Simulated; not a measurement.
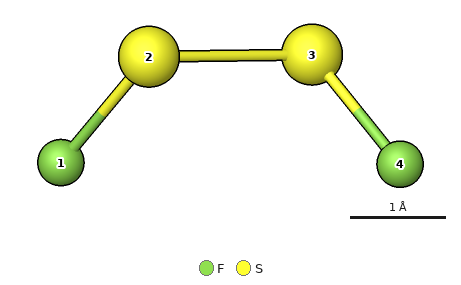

Figure 1. The structure (ball-and-stick view, seen on its broad side; atoms are numbered from 1 in the order of the input).

Frequency calculation of S₂F₂

System: S₂F₂ (Difluorodisulfane), SMILES FSSF.
Method: MP2/6-31G*, RHF.

The geometry was optimised with MP2/6-31G*. Figures and captions count atoms from 1; the log counts them from 0 in places.

### The input
```yaml
crystal:
  periodic: [false, false, false]
  atoms:
    - {symbol: F, position_ang: [-1.788253, -0.213768, -0.618408]}
    - {symbol: S, position_ang: [-0.469650, 0.793030, -0.631154]}
    - {symbol: S, position_ang: [1.058107, -0.295860, -0.201698]}
    - {symbol: F, position_ang: [1.199776, -0.283392, 1.451261]}
basis:
  gaussian:
    orbitals: "6-31G*"
correlation:
  method: mp2
phonons:
  temperatures:
    t_min: 298.15
    t_max: 298.15
    t_step: 1
```

Machine: 1 thread of Arm Neoverse V2, 24 GiB of memory available, shared host.

Launched with:
```bash
dft run job.yaml --threads 1 --pin off --max-ram 3480MiB --events-out events.jsonl --progress --plain --runs-dir runs
```

### The program's output
```
Functional definition: HF
  name "HF"
  exchange = exact_x
  correlation = 0
these checks for a lower state are left out or cut short: cluster_reference
624 factors; integrals over basis functions are off by at most 8.2e-5 eV
mean field evaluation 1: about -27040.1580 eV, gradient 3.4e1 eV
mean field evaluation 2: about -27040.2665 eV, gradient 3.5e1 eV
mean field evaluation 4: about -27043.1312 eV, gradient 3.2e0 eV
mean field evaluation 8: about -27043.2371 eV, gradient 1.0e-1 eV
mean field -27043.23717260 eV, -993.8206355287 hartree, gradient 2.5e-6 eV, S^2 0.000000; 0 other end points of the search recorded, 0 dependent functions left out
12 core orbitals not correlated: weight in the atoms' cores, before any rotation towards them, 1.000 or more for the frozen orbitals, at most 0.000 for the correlated occupied ones
reference -27043.23717260 eV, -993.8206355287 hartree; 13, 13 occupied and 43, 43 virtual orbitals, 624 factors
second order -16.25558332 eV of doubles, -0.00000000 eV of singles
the calculation of the forces begins
mean field evaluation 16: about -27043.0913 eV, gradient 5.1e-1 eV
these checks for a lower state are left out or cut short: starts, cluster_reference, orbital_swaps, neighbouring_geometries, increment
624 factors; integrals over basis functions are off by at most 8.3e-5 eV
mean field -27043.24031174 eV, -993.8207508896 hartree, gradient 1.8e-6 eV, S^2 0.000000; 0 other end points of the search recorded, 0 dependent functions left out
[... from here on the field's lines of each further geometry are left out, up to the last ...]
12 core orbitals not correlated: weight in the atoms' cores, before any rotation towards them, 1.000 or more for the frozen orbitals, at most 0.000 for the correlated occupied ones
reference -27043.23722536 eV, -993.8206374675 hartree; 13, 13 occupied and 43, 43 virtual orbitals, 624 factors
second order -16.25551518 eV of doubles, -0.00000000 eV of singles
the calculation of the forces begins
these checks for a lower state are left out or cut short: starts, cluster_reference, orbital_swaps, neighbouring_geometries, increment
624 factors; integrals over basis functions are off by at most 8.2e-5 eV
mean field -27043.23708598 eV, -993.8206323452 hartree, gradient 2.9e-6 eV, S^2 0.000000; 0 other end points of the search recorded, 0 dependent functions left out
12 core orbitals not correlated: weight in the atoms' cores, before any rotation towards them, 1.000 or more for the frozen orbitals, at most 0.000 for the correlated occupied ones
reference -27043.23708598 eV, -993.8206323452 hartree; 13, 13 occupied and 43, 43 virtual orbitals, 624 factors
second order -16.25565566 eV of doubles, -0.00000000 eV of singles
the calculation of the forces begins
Total energy: -27059.49275592 eV, -994.4180171973 hartree
Atom 0 at    -1.788253    -0.213768    -0.618408 Å, force    -0.000188     0.000029    -0.000003 eV/Å
Atom 1 at    -0.469650     0.793030    -0.631154 Å, force    -0.000212     0.000094    -0.000206 eV/Å
Atom 2 at     1.058107    -0.295860    -0.201698 Å, force     0.000297    -0.000022     0.000084 eV/Å
Atom 3 at     1.199776    -0.283392     1.451261 Å, force     0.000102    -0.000101     0.000124 eV/Å
Dipole moment:     0.178714     0.150986    -0.252934 e Å
Vibrations: 184.14 277.96 313.04 605.20 742.86 769.72 cm⁻¹, zero-point energy 0.179338 eV
Checks for a lower state left out: cluster_reference
```

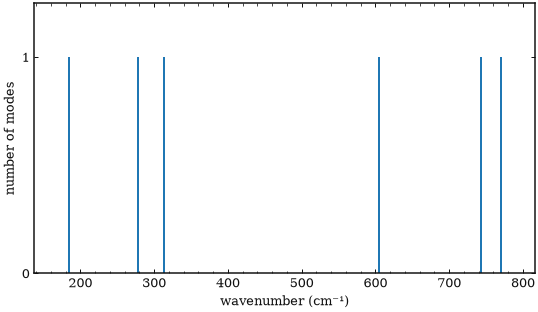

Figure 2. Harmonic vibrational wavenumbers from the force constants; neighbouring modes closer than 3 cm⁻¹ are counted in one stick. 6 modes from 184 to 770 cm⁻¹, none imaginary.

### Results in brief

```json
{"quantity": "outcome", "value": "converged"}
{"quantity": "total energy", "value": "−994.418017 hartree"}
{"quantity": "SCF energy", "value": "−993.820636 hartree"}
{"quantity": "MP2 energy", "value": "−994.418017 hartree"}
{"quantity": "correlation energy", "value": "−0.597382 hartree"}
{"quantity": "basis functions", "value": "68"}
{"quantity": "largest force", "value": "0.000 eV/Å"}
{"quantity": "SCF solution under orbital rotations", "value": "stable"}
{"quantity": "zero-point energy", "value": "0.006591 hartree"}
{"quantity": "wavenumbers, lowest and highest", "value": "184 and 770 cm⁻¹"}
{"quantity": "wall time", "value": "16 s"}
{"quantity": "peak memory", "value": "0.12 GiB"}
```
